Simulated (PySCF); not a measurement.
**U-wB97X/cc-pVTZ run of CH3 (methyl radical)**

What is the vertical doublet–quartet gap of CH3 (methyl radical) at U-wB97X/cc-pVTZ? The job is set up through a Python script.

The results are computed with PySCF 2.14.0.

4 further runs of the same task are left out: 4 set aside as unsound or not needed. Runs told in other sessions of the task aren't counted.

### 1 Starting point

CH3: 4 atoms, total charge 0, spin state doublet. As SMILES, `[CH3]`. Geometry: relaxed at PBE0-D4/def2-TZVP.

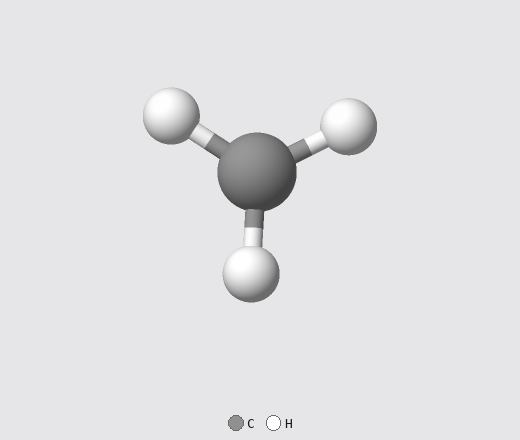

The structure, seen from a chosen angle (carbon grey, hydrogen white).

### 2 The energy at U-wB97X/cc-pVTZ

The input, calc.py:

```python
from pyscf import gto, dft

mol = gto.M(
    atom='C -0.000000 -0.000000 0.000000; H 0.091200 0.901900 0.587200; H -0.883200 -0.167600 -0.598700; H 0.792000 -0.734300 0.011400',
    max_memory=1860,
    verbose=3,
    basis='cc-pvtz',
    spin=1,
)

ks = dft.UKS(mol)
ks.xc = 'wb97x'
ks.conv_tol = 1e-10
ks.grids.level = 5
ks.kernel()
if not ks.converged:
    ks = ks.newton().run(ks.mo_coeff, ks.mo_occ)

e_final = ks.e_tot
print(f'total energy: {e_final:.8f} hartree')
```

The run is started by

```console
OMP_NUM_THREADS=1 python calc.py
```

Log:

```text
WARN: HOMO -0.171966664756818 >= LUMO -0.17196666475682

converged SCF energy = -39.8377476538881  <S^2> = 0.75408145  2S+1 = 2.0040773
total energy: -39.83774765 hartree
```

Wall time 7.2 s (1 thread of Arm Neoverse V2, shared host); peak memory 0.34 GiB.

### 3 The quartet at the same level

The input, run.py:

```python
from pyscf import gto, dft

molecule = gto.Mole()
molecule.atom = '''
C      0.000000     0.000000     0.000000
H      0.172343     1.704344     1.109647
H     -1.669006    -0.316718    -1.131379
H      1.496663    -1.387626     0.021543
'''
molecule.spin = 3
molecule.unit = 'bohr'
molecule.verbose = 3
molecule.charge = 0
molecule.max_memory = 1860
molecule.basis = 'cc-pvtz'
molecule.build()

calc0 = dft.UKS(molecule, xc='wb97x')
calc0.grids.level = 5
calc0.conv_tol = 1e-10
calc0.kernel()
if not calc0.converged:
    calc0 = calc0.newton().run(calc0.mo_coeff, calc0.mo_occ)

e_final = calc0.e_tot
print('E(%s) = %.9f' % ('WB97X', e_final))
```

The run is started by

```console
OMP_NUM_THREADS=1 python run.py
```

Log:

```text
WARN: HOMO 0.0967521593253018 >= LUMO -0.481418601431083

WARN: HOMO -0.135635134965728 >= LUMO -0.376033732719682

WARN: HOMO -0.117741871005405 >= LUMO -0.309597543272082

WARN: HOMO -0.117197186726276 >= LUMO -0.299917115182327

WARN: HOMO -0.11773745919551 >= LUMO -0.297160993464994

WARN: HOMO -0.118692451146345 >= LUMO -0.29422139319589

WARN: HOMO -0.120113945354349 >= LUMO -0.290157767942516

WARN: HOMO -0.119554662479324 >= LUMO -0.288794147190576

WARN: HOMO -0.119901852878982 >= LUMO -0.287078964353702

WARN: HOMO -0.121315136036008 >= LUMO -0.283216317799191

WARN: HOMO -0.120546802034406 >= LUMO -0.283990434672694

WARN: HOMO -0.121748386417007 >= LUMO -0.280484387643885

WARN: HOMO -0.121026062673996 >= LUMO -0.282536000303034

WARN: HOMO -0.120976577575959 >= LUMO -0.28287062099926

WARN: HOMO -0.121080891657734 >= LUMO -0.282664681375133

WARN: HOMO -0.121111590261167 >= LUMO -0.282652177670142

WARN: HOMO -0.121104257152764 >= LUMO -0.282662780820763

WARN: HOMO -0.121116086652849 >= LUMO -0.282620096897142

WARN: HOMO -0.121116931847624 >= LUMO -0.282618183879716

WARN: HOMO -0.121117431852808 >= LUMO -0.2826142839757

WARN: HOMO -0.121117421308089 >= LUMO -0.282614057940808

converged SCF energy = -39.414595743638  <S^2> = 3.7544766  2S+1 = 4.0022377
E(WB97X) = -39.414595744
```

Run time: 14 s. Hardware: 1 thread of Arm Neoverse V2, shared host; peak memory 0.35 GiB.

### 4 Results

Level: U-wB97X/cc-pVTZ.

```
                                        quantity         value
                           doublet: total energy  -39.83775 Eh
                          doublet: dipole moment        0.00 D
     doublet: HOMO energy (highest over α and β)      -9.11 eV
      doublet: LUMO energy (lowest over α and β)       0.52 eV
                                   doublet: ⟨S²⟩         0.754
                           quartet: total energy  -39.41460 Eh
                          quartet: dipole moment        2.45 D
     quartet: HOMO energy (highest over α and β)      -3.30 eV
                                   quartet: ⟨S²⟩         3.754
vertical energy of the quartet above the doublet     11.515 eV
```

In words: At this shape the quartet lies 11.51 eV (266 kcal/mol) above the doublet. Mulliken charges (quartet) run from -0.46 on H3 to +0.40 on C1; they depend strongly on the basis.
